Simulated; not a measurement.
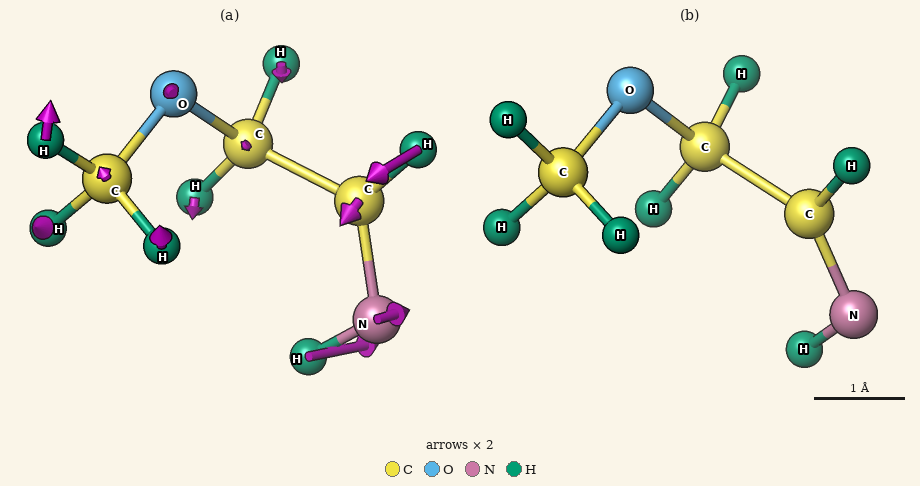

The structure of C₃H₇NO (coarse preliminary run) before (left) and after (right) a relaxation, at one scale. The purple arrows give the displacements, magnified 2 times.

A ball-and-stick model, seen at a tilt.

The start comes from a force field.

Theory: RKS PBE-D4/def2-SVP. Settings: force threshold 0.03 eV/Å; at most 200 steps.

> Summarise the run.

An H atom moves most after the best rigid fit: 0.58 Å. Largest moves by element: H 0.58 Å, N 0.27 Å, C 0.20 Å, O 0.10 Å. Some distances before and after: C–N 1.341 → 1.278 Å, C–O 1.368 → 1.413 Å, C–H 1.157 → 1.118 Å, C–H 1.079 → 1.115 Å. Bond angles that change, for instance: C–C–H 116.2° → 109.4°, C–C–N 121.6° → 128.2°, C–C–H 119.1° → 113.7°. Among other motions, groups turn about C–C by about 25°. Over 13 accepted moves (14 points after the start) the energy falls by 9.52 kcal/mol. Largest force component: 3.8 eV/Å at the start, 0.022 eV/Å at the end. The line search rejected the trial step at point 3 of the run, counted from 0.

Timing: the run behind this (12 atoms in its input) needed 17 s of wall time on 4 threads of Arm Neoverse V1. The command was `dft run in.yaml --threads 4 --pin off --events-out ev --progress --plain --max-ram 10444MiB`. The host was shared with other jobs. The program was a development build.
